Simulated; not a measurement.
# What other settings do to the phonons of SnSe2 monolayer (1T)

Wanted: the effect of changed and faulty phonon settings on SnSe2 monolayer (1T).

Calculated with an electronic-structure code; DFT PBEsol, scalar-relativistic, plane waves, PAW; PAW set soft_1.

### 1. Set-up

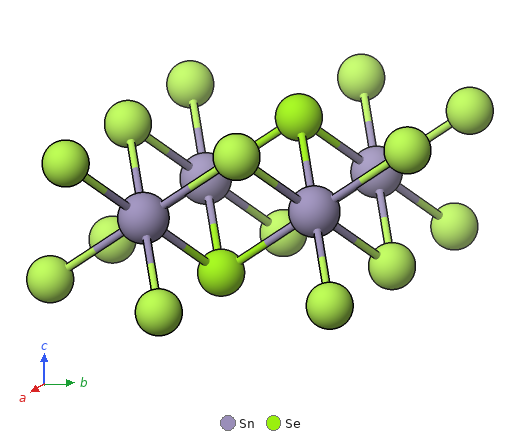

The cell as given, slightly off an axis (tin purple, selenium green). Some periodic images of atoms are drawn too.

The cell holds 3 atoms: 1 Sn and 2 Se. Cell: a = 3.802 Å, b = 3.802 Å, c = 29.927 Å, α = 90.0°, β = 90.0°, γ = 120.0°. It derives from SnSe2. Vacuum lies along c.

### 2. Linear response at the zone centre

The cell comes from relaxations at this level that are not shown. The zone centre comes first: it holds the modes that light can see, as far as symmetry allows. The response to a homogeneous field gives the Born charges and the dielectric tensor, and its change with displacement the Raman tensors.

Input file input.yaml:

```yaml
crystal:
  lattice:
    - [3.8021163291, 0.0, 0.0]
    - [-1.9010581645, 3.2927293291, 0.0]
    - [0.0, 0.0, 29.9272]
  atoms:
    - { symbol: Sn, position: [0.0, 0.0, 0.3341441899] }
    - { symbol: Se, position: [0.3333333333, 0.6666666667, 0.3871613955] }
    - { symbol: Se, position: [0.6666666667, 0.3333333333, 0.2811269843] }
  periodic: [true, true, false]
kpoints:
  mp_grid: { grid: [9, 9, 1] }
hamiltonian:
  xc: pbesol
  pseudopotentials: { kind: paw, paw: { folder: soft_1 }, xc_functional: pbe }
scf:
  occupations: { method: fixed }
output:
  eigenvalues: true
phonons:
  method: dfpt
  dielectric: true
  raman: true
```

Launch:

```bash
> dft run input.yaml --threads 8 --pin off --max-ram 16384MiB --backend cpu --events-out ev --progress --plain --runs-dir out
```

Numbers of over 12 decimals in the logs are rounded to 6 here.

The program printed:

```text
Warning: phonons.dielectric: true without phonons.rigid_motions: the static dielectric tensor ε⁰ will be withheld (ε∞, Z* and the rows of modes are given); for a crystal or a slab, whose only rigid motions are the translations, set phonons.rigid_motions: translations
Warning: crystal.symmetry: narrowed to the stabiliser of the run's FFT grids — unitary ops 12 → 6. A phonons.method: dfpt run fills in the rows of the dynamical matrix that it does not solve by its symmetry operations, which is exact only for operations that map its FFT grids onto themselves: filled in by any other, the frequencies could depend on the order in which like atoms are typed, or, by more than the grids' own error, on where the crystal sits among the grids' points. Excluded: 6 operations. The run can therefore solve more perturbations, solve them on more k-points, or both, and cost more. [rest of the remark cut]
Engine: dft, aarch64-unknown-linux-gnu
Pseudopotentials: kind: paw
Pseudopotential: Sn, paw, valence charge 14, recommended cutoff 420 eV (normal), soft_1/Sn.paw
Pseudopotential: Se, paw, valence charge 16, recommended cutoff 420 eV (normal), soft_1/Se.paw
Functional definition: PBEsol
  exchange = pbesol_x
  correlation = pbesol_c
Crystal: 3 atoms, lattice volume = 374.669 Å³
Basis set: ecut = 420 eV, 7301 PW (Γ), exchange–correlation on 54×54×432 points (8 copies of the dense FFT grid, shifted against one another)
Bands: 28, of which v1, the nominal top of the filled ones, is band 23 counted from 1 (22 counted from 0)
Symmetry: 12 space group operations
k-points: 25 of 81 (irreducible under 2 space group operations, time reversal used)
Non-local potential: Sn, projectors of the file, l = 0: 2, l = 1: 2, l = 2: 2, l = 3: 1
Non-local potential: Se, projectors of the file, l = 0: 2, l = 1: 2, l = 2: 3, l = 3: 1
PAW form: soft (Blöchl's): semilocal exchange-correlation on the pseudo side does not see the compensation charge
PAW frozen core: Sn, regenerated for the run's functional, and the local potential with it (the file was generated under x = pbe(κ = 0.804, μ = 0.219515), c = pbe(β = 0.066725))
PAW frozen core: Se, regenerated for the run's functional, and the local potential with it (the file was generated under x = pbe(κ = 0.804, μ = 0.219515), c = pbe(β = 0.066725))
PAW one-centre angular grid: Sn, 590 points (default); XC on 64 Gauss nodes
PAW one-centre angular grid: Se, 590 points (default); XC on 64 Gauss nodes
Initial density: superposition of atomic densities (neutral atoms: chi_scale 0, normalization atom)
Initial wavefunctions: pseudopotential atomic-orbital guess
Functional: x = pbesol(κ = 0.804, μ = 0.123457), c = pbesol(β = 0.046)
iter 1 solved again at ethr=2.04e-3 eV; its pass at ethr=3.10e-3 eV (dr2=9.37e-1 eV) is discarded
SCF iter   1: F=—  HF=-16799.537015 eV  |F-HF|=—  |Δ(HF+E_count)|=         —  Δρ=1.33e-2  dr2=9.37e-1  ethr=2.04e-3  ⟨swp⟩=1.6  Hψ=4001  notcnv=0  defer=65
preconditioner: auto → Resta (q_TF=auto, 1.923 Å⁻¹)  ε∞=1.4  [insulator: Δε(μ)=1.121 eV  Ē_g=15.825 eV  n_scr=36 (ndim 8)  ℏωp=9.8 eV  f_vac=0.766  ε∞_Penn≈1.4  vacuum switching on, ρ_ref=1.8e-2 e/Å³]
SCF iter   2: F=—  HF=-16799.272626 eV  |F-HF|=—  |Δ(HF+E_count)|=   2.64e-1  Δρ=5.67e-3  dr2=1.30e-1  ethr=2.04e-3  ⟨swp⟩=4.5  Hψ=1273  notcnv=0  defer=74
SCF iter   3: F=—  HF=-16799.253964 eV  |F-HF|=—  |Δ(HF+E_count)|=   1.87e-2  Δρ=2.86e-3  dr2=3.26e-2  ethr=2.82e-4  ⟨swp⟩=3.8  Hψ=1319  notcnv=0  defer=74
SCF iter   4: F=—  HF=-16799.249224 eV  |F-HF|=—  |Δ(HF+E_count)|=   4.74e-3  Δρ=8.35e-4  dr2=2.30e-3  ethr=7.08e-5  ⟨swp⟩=3.6  Hψ=1058  notcnv=0  defer=74
SCF iter   5: F=—  HF=-16799.249150 eV  |F-HF|=—  |Δ(HF+E_count)|=   7.49e-5  Δρ=1.38e-4  dr2=3.96e-5  ethr=5.01e-6  ⟨swp⟩=3.2  Hψ=1145  notcnv=0  defer=74
SCF iter   6: F=—  HF=-16799.249163 eV  |F-HF|=—  |Δ(HF+E_count)|=   1.39e-5  Δρ=3.97e-5  dr2=4.53e-6  ethr=8.60e-8  ⟨swp⟩=3.1  Hψ=1469  notcnv=0  defer=74
SCF iter   7: F=—  HF=-16799.249206 eV  |F-HF|=—  |Δ(HF+E_count)|=   4.28e-5  Δρ=1.07e-5  dr2=2.24e-7  ethr=9.84e-9  ⟨swp⟩=3.3  Hψ=1225  notcnv=0  defer=73
SCF iter   8: F=—  HF=-16799.249206 eV  |F-HF|=—  |Δ(HF+E_count)|=   1.04e-7  Δρ=1.42e-6  dr2=7.86e-9  ethr=4.87e-10  ⟨swp⟩=3.2  Hψ=1392  notcnv=0  defer=73
SCF iter   9: F=—  HF=-16799.249206 eV  |F-HF|=—  |Δ(HF+E_count)|=   3.89e-9  Δρ=3.04e-7  dr2=2.89e-10  ethr=1.71e-11  ⟨swp⟩=3.0  Hψ=1431  notcnv=0  defer=73
SCF iter  10: F=-16799.249206 eV  HF=-16799.249206 eV  |F-HF|=4.73e-11  |Δ(HF+E_count)|=  1.75e-10  Δρ=7.63e-8  dr2=2.73e-11  ethr=1.00e-12  ⟨swp⟩=28.3  Hψ=7124  notcnv=0
SCF 1 converged in 10 iterations: F = -16799.249206 eV  dr2 = 2.73e-11
  greatest PAW one-centre occupation: 1.000 electrons in one spin orbital (limit 2), on the Se atom at site 2 (counted from 0), in its partial waves of l = 2
NSCF: frozen V_eff on 2 k-points
DFPT response loops at Γ: preconditioner auto → none (the input reference at scf.mixing.eps_inf says where Resta's filter doesn't serve); β = 0.50; Broyden in place of MSR1
── the response to a field inside a basis, on 16×16×2 k-points: an SCF that follows is theirs, and a resumed run solves both again ──
Bands: 24, of which v1, the nominal top of the filled ones, is band 23 counted from 1 (22 counted from 0)
k-points: 136
Initial density: handed on by an earlier stage of this run
Initial wavefunctions: pseudopotential atomic-orbital guess (no wavefunctions were taken with the density)
Eigensolver: Dense (136 Hₖ)
SCF iter   1: F=—  HF=-16799.232907 eV  |F-HF|=—  |Δ(HF+E_count)|=         —  Δρ=9.29e-5  dr2=9.47e-6  ethr=1.00e-1
preconditioner: auto → Resta (q_TF=auto, 1.923 Å⁻¹)  ε∞=2.3  [insulator: Δε(μ)=0.772 eV  Ē_g=6.785 eV  n_scr=36 (ndim 8)  ℏωp=7.7 eV  f_vac=0.771  ε∞_Penn≈2.3  vacuum switching on, ρ_ref=3.3e-3 e/Å³]
SCF iter   2: F=—  HF=-16799.232910 eV  |F-HF|=—  |Δ(HF+E_count)|=   2.91e-6  Δρ=4.82e-5  dr2=2.60e-6  ethr=2.06e-8
SCF iter   3: F=—  HF=-16799.232911 eV  |F-HF|=—  |Δ(HF+E_count)|=   1.40e-6  Δρ=6.14e-6  dr2=3.09e-7  ethr=5.66e-9
SCF iter   4: F=—  HF=-16799.232911 eV  |F-HF|=—  |Δ(HF+E_count)|=   3.30e-8  Δρ=1.46e-6  dr2=8.43e-9  ethr=6.71e-10
SCF iter   5: F=—  HF=-16799.232911 eV  |F-HF|=—  |Δ(HF+E_count)|=   3.46e-8  Δρ=4.45e-7  dr2=1.02e-9  ethr=1.83e-11
SCF iter   6: F=-16799.232911 eV  HF=-16799.232911 eV  |F-HF|=8.37e-11  |Δ(HF+E_count)|=   2.39e-9  Δρ=6.53e-8  dr2=1.95e-11  ethr=2.22e-12
SCF 1 converged in 6 iterations: F = -16799.232911 eV  dr2 = 1.95e-11
DFPT response loops at Γ: mixed as the last ones told, above
DFPT response loops at Γ: mixed as the last ones told, above
SCF converged after 10 iterations
Free energy (F): -16799.249206 eV
Harris-Foulkes:  -16799.249206 eV  (|F-HF|=4.73e-11)
Internal energy: -16799.249206 eV  (E = F + TS)
E sigma→0 (E₀):  -16799.249206 eV
Fermi energy:    -5.980527 eV
--- Per-component energies (eV) ---
  E_band       = -1501.575131
  E_kinetic    = 390.292831
  E_local      = -96011.803067  (includes V_loc(G=0)·N_el)
  E_nonlocal   = -558.414862
  E_hartree    = 47821.906391
  E_xc         = -292.955049
  E_vxc        = -259.995026  (∫ρ·V_xc dr)
  E_paw        = -8470.767674  (= ΣΔE_a)
  E_vpaw       = -705.467400  (= ΣTr[D̂ρ^β])
  E_aug_tail   = -0.000484  (compensation charges beyond the density's cutoff)
  E_ewald      = 40320.190965
  E_core_change = 2.301743  (= ΣΔE_core)
  E_smearing   = -0.000000  (= −TS)
  E_closure    = 0.000000  (closes the sum)
  Σ components = -16799.249206   (vs F -16799.249206, Δ=0.00e0)
--- Band table (eV; the first three rows and the last of 25) ---
  k-point 0: bands = [... 19 lower, -6.4655, -6.4655, -6.0596, -6.0596, -4.3548, -2.9473, -1.3741, -1.3741, ... 1 higher]
  k-point 1: bands = [... 19 lower, -7.1337, -6.8477, -6.6929, -5.9805, -3.7873, -2.3040, -1.5030 (-1.5030°), -1.0856, ... 1 higher]
  k-point 2: bands = [... 19 lower, -7.7583, -7.4534, -6.9297, -6.0548, -3.9514, -1.9812, -0.5952 (-0.5953°), -0.5417, ... 1 higher]
  k-point 24: bands = [... 19 lower, -9.2572, -8.1714, -7.2878, -6.4864, -3.9476, -1.2952, -0.4774, 0.0272, ... 1 higher]
  ° read free of the cell's end (the report's vacuum.weakly_bound_levels)
--- Phonons (Γ-DFPT): 6 representative perturbations + reference, on 25 of 81 k-points (Σ response iterations 24) ---
  ASR residual: 7.372e-5 → 0.000e0 eV/Å²; symmetrization residual: 6.527e-5 eV/Å²
  The last average, over the group as it would stand without the narrowing to the FFT grids, took up to 6.433e-6 eV/Å² of the zone centre's force constants
  ASR residual per site (eV/Å²): 7.37e-5 3.28e-5 1.91e-5
  Γ frequencies (cm⁻¹): 0.00 0.00 0.00 108.72 108.72 146.83 146.83 184.28 257.99
  ε∞ (high-frequency dielectric tensor):
        3.101848     0.000000     0.000000
        0.000000     3.101848     0.000000
        0.000000     0.000000     1.176613
  α∞ (the layer's polarisability for a field applied outside it; Å, Gaussian; ε∞ is over the cell's 29.927 Å):
        5.005617     0.000000     0.000000
        0.000000     5.005617     0.000000
        0.000000     0.000000     0.420608
  ε⁰ (static dielectric tensor): not given — the deck does not say what the cell's rigid motions are, and on a molecule in a box or a wire the rigid rotations would enter the sum over the modes at Γ. For a crystal or a slab, whose only rigid motions are the translations, set phonons.rigid_motions: translations.
  Born effective charges Z* (e; rows j = field, columns β = displacement):
    site 0:
         4.91537    0.00000    0.00000
         0.00000    4.91537    0.00000
         0.00000    0.00000    0.28460
    site 1:
        -2.45769   -0.00000   -0.00000
        -0.00000   -2.45769   -0.00000
        -0.00000   -0.00000   -0.14230
    site 2:
        -2.45769   -0.00000   -0.00000
        -0.00000   -2.45769   -0.00000
        -0.00000   -0.00000   -0.14230
  Z* charge neutrality: 3.537e-3 e pre-enforcement
  solved inside a basis spanned on kpoints, on 16×16×2 k-points transformed towards the longest dipole: ε∞ is read to err by 1.5e-2, Z* by 6.0e-2 e (field_mesh: kpoints solves on kpoints); Z* is corrected for what the basis lacks
  Raman tensors (in the event stream and the table raman_tensors.tsv): an entry may err by 7.8e-1 Å², one of the second-order susceptibility by 1.2e-19 pm/V (basis, points and sum rule); their sum over the sites missed zero by 7.105e-15 Å² ahead of its enforcement
  optical modes at Γ without the LO–TO term, one row a degenerate level:
      ω (cm⁻¹)  modes    IR ((D/Å)²/amu)  static Raman (Å⁴/amu)  depolarisation
        108.72      2             0.0000                66.1319           0.750
        146.83      2            16.4495                 0.0000               —
        184.28      1             0.0000              1003.4970           0.117
        257.99      1             0.0276                 0.0000               —
```

Elapsed: 8.9 min, on 8 threads of Arm Neoverse V2, shared host; peak memory 4 GiB.

Numbers from this step:

* gap on the k-mesh: 0.7997 eV
* sum-rule residual before enforcement: 7.37e-5 eV/Å²
* miss of the charge sum rule: 0.003537 e
* estimated error of the dielectric tensor: 0.01499
* estimated error of the Born charges: 0.06036 e
* point group: -3m
* area per atom: 4.173 Å²
* highest optical mode at the zone centre (no LO-TO term): 258.0 cm⁻¹
* lowest optical zone-centre mode: 108.7 cm⁻¹
* largest Born charge (third of the trace): 3.372 e

Without the LO-TO term. Patterns of degenerate modes are one choice out of their space. Modes at Γ, with each element's share of the kinetic energy:

| mode | frequency (cm⁻¹) | symmetry | Sn % | Se % |
| --- | --- | --- | --- | --- |
| 1 | 0.0 | acoustic | 43 | 57 |
| 2 | 0.0 | acoustic | 43 | 57 |
| 3 | 0.0 | acoustic | 43 | 57 |
| 4 | 108.7 | Eg | 0 | 100 |
| 5 | 108.7 | Eg | 0 | 100 |
| 6 | 146.8 | Eu | 57 | 43 |
| 7 | 146.8 | Eu | 57 | 43 |
| 8 | 184.3 | A1g | 0 | 100 |
| 9 | 258.0 | A2u | 57 | 43 |

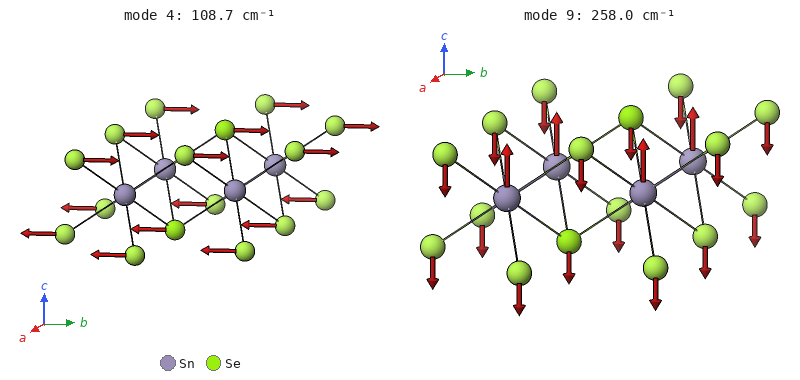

Displacement patterns of modes 4 and 9 at Γ; arrows are exaggerated. Some periodic images of atoms are drawn too.

Before it was imposed, the acoustic sum rule was missed by 7.4e-5 eV/Å² and the charge sum rule by 0.0035 e. Small misses are needed for a sound result but don't prove that mesh and cutoff are converged. The lowest optical mode is real, 109 cm⁻¹.

### 3. Response at finite wavevector

Stability and thermal properties need the whole zone. Linear response on a 3×3×1 q mesh gives force constants as far as a supercell of that size would, and the tensors from the zone-centre run are typed in so that the long-range dipole term is interpolated apart.

input.yaml, the sections that differ from step 2:

```yaml
phonons:
  method: dfpt
  qmesh: [3, 3, 1]
  temperatures: { t_max: 1000, t_step: 50 }
  qpath:
    path:
      - [0.0, 0.0, 0.0]
      - [0.5, 0.0, 0.0]
      - [0.33333333, 0.33333333, 0.0]
      - [0.0, 0.0, 0.0]
    npoints: 10
  isolated: true
  non_analytic_term:
    high_frequency_dielectric_tensor: [[3.1018, 0.0, 0.0], [0.0, 3.1018, 0.0], [0.0, 0.0, 1.1766]]
    born_effective_charges:
      - { species: Sn, tensor: [[4.9154, 0.0, 0.0], [0.0, 4.9154, 0.0], [0.0, 0.0, 0.2846]] }
      - { species: Se, tensor: [[-2.4577, 0.0, 0.0], [0.0, -2.4577, 0.0], [0.0, 0.0, -0.1423]] }
      - { species: Se, tensor: [[-2.4577, 0.0, 0.0], [0.0, -2.4577, 0.0], [0.0, 0.0, -0.1423]] }
    source: "zone-centre run at this cell"
# crystal, kpoints, hamiltonian, scf, output: as in step 2
```

The program printed:

```text
Warning: phonons: the dynamical matrix that this run interpolates holds no multipole term above the dipole-dipole one, and a site of this crystal is no centre of inversion, so its interpolated transverse optical and acoustic branches and sound speeds can stay off near Gamma, and the density of states and the thermodynamics with them. What a run solves at a wave vector of phonons.qpoints, Gamma apart, where the deck admits one, is free of this, and under fd what a larger phonons.supercell samples
[...]
Crystal: 3 atoms, lattice volume = 374.669 Å³
Basis set: ecut = 420 eV, 7301 PW (Γ), exchange–correlation on 54×54×432 points (8 copies of the dense FFT grid, shifted against one another)
Bands: 28, of which v1, the nominal top of the filled ones, is band 23 counted from 1 (22 counted from 0)
Symmetry: 12 space group operations
k-points: 12 of 81 (irreducible under 6 space group operations, time reversal used)
[...]
SCF iter  11: F=-16799.249206 eV  HF=-16799.249206 eV  |F-HF|=5.46e-11  |Δ(HF+E_count)|=  3.64e-11  Δρ=1.17e-8  dr2=4.56e-13  ethr=1.00e-12  ⟨swp⟩=26.0  Hψ=2910  notcnv=0
SCF 1 converged in 11 iterations: F = -16799.249206 eV  dr2 = 4.56e-13
[...]
NSCF: frozen V_eff on 12 k-points
[...]
DFPT response loops at q = (0, 0, 0) (fractional): preconditioner auto → none (the input reference at scf.mixing.eps_inf says where Resta's filter doesn't serve); β = 0.50; Broyden in place of MSR1
[...]
SCF converged after 11 iterations
Free energy (F): -16799.249206 eV
[...]
Internal energy: -16799.249206 eV  (E = F + TS)
E sigma→0 (E₀):  -16799.249206 eV
Fermi energy:    -5.980527 eV
[...]
--- Band table (eV; the first three rows and the last of 12) ---
  k-point 0: bands = [... 19 lower, -6.4655, -6.4655, -6.0596, -6.0596, -4.3548, -2.9473, -1.3741, -1.3741, ... 1 higher]
  k-point 1: bands = [... 19 lower, -7.1337, -6.8477, -6.6929, -5.9805, -3.7873, -2.3040, -1.5030 (-1.5030°), -1.0856, ... 1 higher]
  k-point 2: bands = [... 19 lower, -7.7583, -7.4534, -6.9297, -6.0548, -3.9514, -1.9812, -0.5952 (-0.5953°), -0.5417, ... 1 higher]
  k-point 11: bands = [... 19 lower, -9.7569, -9.3784, -6.9000, -6.9000, -4.1653, -0.7582, -0.7582, 0.6591, ... 1 higher]
  ° read free of the cell's end (the report's vacuum.weakly_bound_levels)
--- Phonons (Γ-DFPT): 6 representative perturbations + reference (Σ response iterations 21) ---
  ASR residual: 2.773e-5 → 0.000e0 eV/Å²; symmetrization residual: 3.194e-5 eV/Å²
[...]
ASR residual per site (eV/Å²): 2.77e-5 1.32e-5 1.74e-5
  Γ frequencies (cm⁻¹): 0.00 0.00 0.00 108.72 108.72 146.83 146.83 184.28 257.99
--- Phonons (arbitrary-q DFPT): 3 irreducible q on the 3×3×1 mesh ---
  q = [0.0000, 0.0000, 0.0000] (star 1, of the zone-centre solve; hermiticity 3.85e-6, symmetrization 7.50e-11, taken by the last average 2.41e-7): -0.00 0.00 0.00 108.72 108.72 146.83 146.83 184.28 257.99
  q = [0.0000, 0.3333, 0.0000] (star 6, 9 solved perturbations on 45 of 81 k-point pairs; hermiticity 2.93e-6, symmetrization 4.50e-10, taken by the last average 7.44e-7): 41.57 61.78 103.23 110.54 151.80 158.20 166.76 180.33 220.14
  q = [0.3333, 0.3333, 0.0000] (star 2, 6 solved perturbations in 192 linear systems a pass and spin channel, the states on 45 of 81 k-point pairs; hermiticity 4.95e-6, symmetrization 8.68e-7, taken by the last average 5.53e-7): 55.18 111.73 111.73 139.82 139.82 155.03 155.95 192.73 192.73
  sum rule: each row above includes the acoustic sum rule's correction from the zone centre's row sums; it moved no ω² by more than (0.25 cm⁻¹)²
  mesh force constants: q→R imaginary residual 0.00e0; ASR residual 2.773e-5 → 0.000e0 eV/Å²; symmetrization residual 1.776e-15 eV/Å²
  interpolated dispersion: 31 rows × 9 modes
  density of states and harmonic sums: on the 21×21×1 q-mesh, interpolated from the force constants of a 3×3×1 supercell (with the dipole–dipole term of supplied tensors)
  largest difference from the sums on the solved wave vectors: F 4.72e-2 eV, S 6.13e-5 and C_V 1.40e-5 eV/K
  zero-point energy: 0.073874 eV/cell   skipped modes (ω ≤ 0): 12, of them read as no rigid motion or as one in doubt: 9 (1.633e-1 modes/cell left out, lowest -16.63 cm⁻¹)   left out of the sums: 1.89e-2 of the cell's modes: C_V's classical limit lies that fraction below 3 k_B per atom; for a crystal, a wire or a layer, F and S can be off by more, and a phonons.interpolated_qmesh denser along its periods is the remedy for the sampling
```

It took 94 s on 8 threads; peak memory 2 GiB; 12 min of CPU time.

Numbers from this step:

```
sum-rule residual before enforcement                    : 2.77e-5 eV/Å²
lowest frequency on the path                            : -16.55 cm⁻¹
highest frequency on the path or at a solved wavevector : 258 cm⁻¹
lowest mode on the q mesh (acoustic modes at Γ apart)   : 41.57 cm⁻¹
```

Frequencies (cm⁻¹) solved at each irreducible wavevector; negative means imaginary. Frequencies by wavevector, by row:

| q in reciprocal lattice units | star | mode 1 | mode 2 | mode 3 | mode 4 | mode 5 | mode 6 | mode 7 | mode 8 | mode 9 |
| --- | --- | --- | --- | --- | --- | --- | --- | --- | --- | --- |
| 0 0 0 | 1 | 0 | 0 | 0 | 108.7 | 108.7 | 146.8 | 146.8 | 184.3 | 258 |
| 0 0.3333 0 | 6 | 41.6 | 61.8 | 103.2 | 110.5 | 151.8 | 158.2 | 166.8 | 180.3 | 220.1 |
| 0.3333 0.3333 0 | 2 | 55.2 | 111.7 | 111.7 | 139.8 | 139.8 | 155 | 155.9 | 192.7 | 192.7 |

Symmetry leaves 3 wavevectors to solve. The lowest mode among them, the acoustic zeros apart, lies at q = (0, 0.333, 0) and is real, 41.6 cm⁻¹. Between them the interpolated path dips to 17i cm⁻¹.

### 4. Test: Raman on, field off

The change under test: Raman on, field off. Against the base run the input also has no q mesh and a cap on SCF iterations.

This step: DFT PBEsol, scalar-relativistic, plane waves, PAW.

input.yaml, the sections that differ from step 3:

```yaml
scf:
  occupations: { method: fixed }
  max_iter: 80
phonons:
  method: dfpt
  dielectric: false
  raman: true
# crystal, kpoints, hamiltonian, output: as in step 3
```

The program printed:

```text
Error: invalid value for `phonons.raman`: set without dielectric: true under method: dfpt — Raman tensors are formed of the response to a field; remove raman, or set dielectric: true
```

Wall time 0.02 s (8 threads); peak memory 0.032 GiB.

The input was rejected at the start.

The program's message: “Error: invalid value for `phonons.raman`: set without dielectric: true under method: dfpt — Raman tensors are formed of the response to a field; remove raman, or set dielectric: true”

The fault put into the input: Raman tensors without the field response.

(Part 1 of 2 ends here.)

[Logs are printed without paths, hosts, clocks, repeated set-up lines and the standing remarks that a program may print on its own settings, such as how far it seeks lower states.]

[Hosts, paths, dates, database ids (printed as entryN), source tags and the programs' standing remarks are cut or masked in the printed files.]
